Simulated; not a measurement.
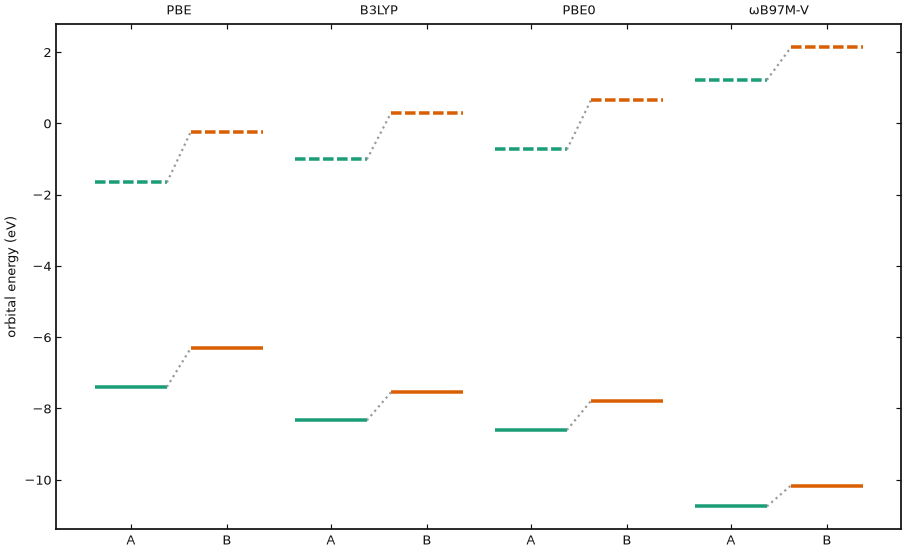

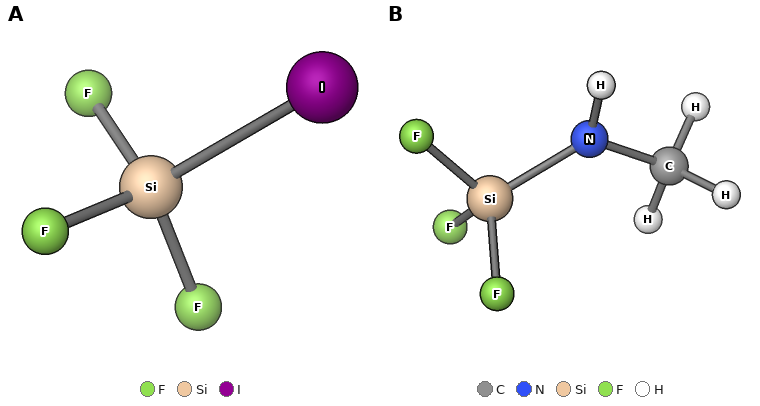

One change: A, SiIF₃ (SMILES F[Si](F)(F)I), becomes B, CH₄F₃NSi (SMILES CN[Si](F)(F)F). I on Si is replaced by CH₄N (bound through N). HOMO (solid) and LUMO (dashed) computed in def2-TZVPP at PBE0-D4/def2-TZVP geometries, both minima by their frequencies, gas phase. Empty levels above zero depend strongly on the basis.

Question: What does the change do to HOMO and LUMO?

Answer: PBE: the HOMO rises by 1.09 eV, the LUMO rises by 1.43 eV, and the separation goes from 5.74 to 6.07 eV. B3LYP: the HOMO rises by 0.79 eV, the LUMO rises by 1.30 eV, and the separation goes from 7.32 to 7.84 eV. PBE0: the HOMO rises by 0.82 eV, the LUMO rises by 1.38 eV, and the separation goes from 7.87 to 8.44 eV. ωB97M-V: the HOMO rises by 0.59 eV, the LUMO rises by 0.91 eV, and the separation goes from 11.97 to 12.29 eV.

Question: Do the functionals agree on the effect?

Answer: They agree on the direction for both levels; the HOMO shift lies between 0.59 and 1.09 eV and the LUMO shift between 0.91 and 1.43 eV, while the separations themselves differ by up to 6.2 eV between functionals.

Note: core potentials past krypton; spin-orbit coupling is left out, and with I it can shift these values.
